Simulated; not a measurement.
# AlF₃H₃P (Al(PF3)H3): what the fields show

The calculation's input:

```
crystal:
  periodic: [false, false, false]
  atoms:
    - {symbol: Al, position_ang: [-0.005504, 0.005641, -1.496532]}
    - {symbol: P, position_ang: [-0.003428, -0.000578, 1.010707]}
    - {symbol: F, position_ang: [-1.380481, 0.080984, 1.772946]}
    - {symbol: F, position_ang: [0.774679, 1.150788, 1.753843]}
    - {symbol: F, position_ang: [0.623433, -1.250905, 1.736489]}
    - {symbol: H, position_ang: [1.588689, -0.045749, -1.572685]}
    - {symbol: H, position_ang: [-0.755581, 1.410046, -1.606740]}
    - {symbol: H, position_ang: [-0.841797, -1.350238, -1.598027]}
basis:
  gaussian: {orbitals: def2-TZVP, initial_orbitals: start.molden}
hamiltonian: {xc: pbe0, dispersion: d4}
scf: {omitted_lower_state_checks: [starts]}
output: {forces: true, orbitals: {seedname: orbitals}}
```

Launched as:

```sh
dft run in.yaml --threads 4 --pin off --events-out ev --progress --plain --max-ram 3916MiB
```

Geometry: PBE0-D4/def2-SVP; not at a stationary point (largest force 1.4 eV/Å).

Computed with RKS PBE0-D4/def2-TZVP.

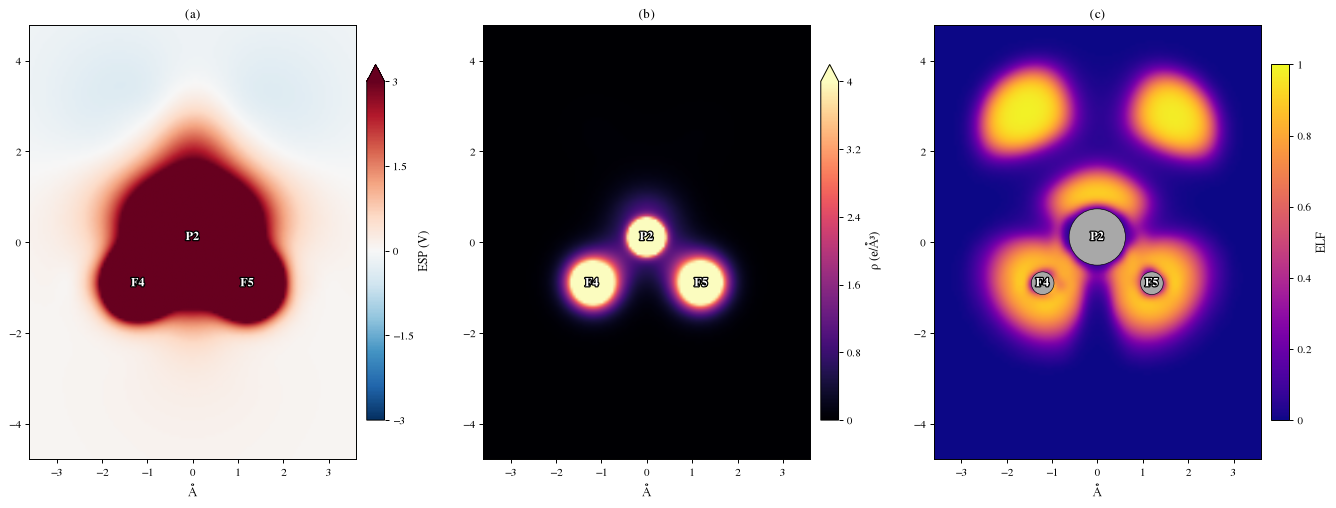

Figure 1. (a) electrostatic potential; (b) total electron density; (c) ELF on the plane of atoms F4, P2 and F5. Grey discs cover the atomic cores in the ELF map.

> Interpret the plot.

- Atoms in the plane: P and F.
- P–F (1.58 Å): ρ is about 1.4 e/Å³ halfway; the ELF peaks at about 0.80 in the valence shell of F, 0.6 Å from its nucleus, and is about 0.65 at the midpoint.
- The ELF also peaks beside F4 and F5, away from the bonds: lone-pair regions.
- In this plane, outside the dense part of the molecule, the potential is most negative (−0.4 V) near H7, which lies off the plane.

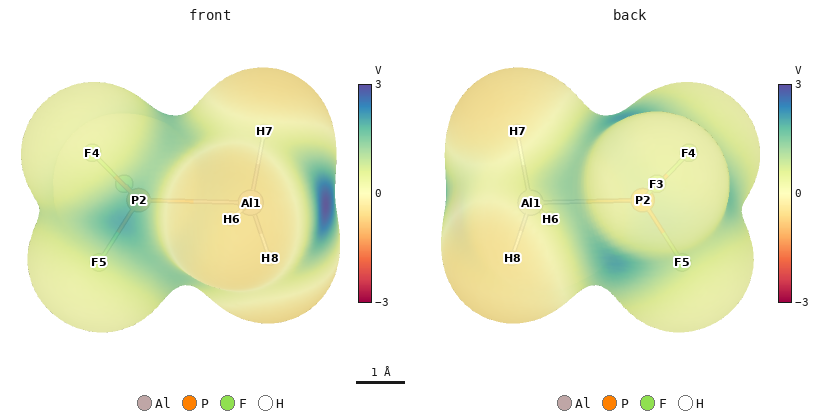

Figure 2. The electrostatic potential painted on the density surface at 0.002 e/bohr³, seen from the front and from behind; red is negative and blue positive.

> Where is the surface potential most negative and most positive?

The most negative region (about −0.5 V) lies over H6, H7 and H8, the most positive (about +2.7 V) over Al1.

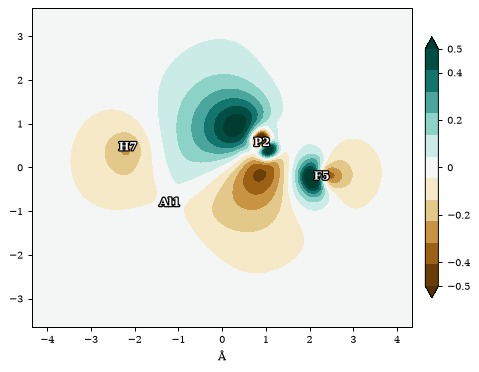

Figure 3. The LUMO on the plane of atoms Al1, P2 and F5 (values in Å⁻³ᐟ²; the overall sign is arbitrary).

> Describe this orbital and give its energy.

By Hirshfeld shares it lies mainly on P2 (about 55 %), F5 (about 10 %) and F4 (about 5 %). It is one of a degenerate set, so its orientation is arbitrary. Its energy is −1.21 eV.

The PBE0-D4/def2-TZVP single point behind this (8 atoms in its input) needed 4.5 s of wall time on 4 threads of Intel Xeon at 2.5 GHz. The host was shared, so the time is rough. The program was a development build.
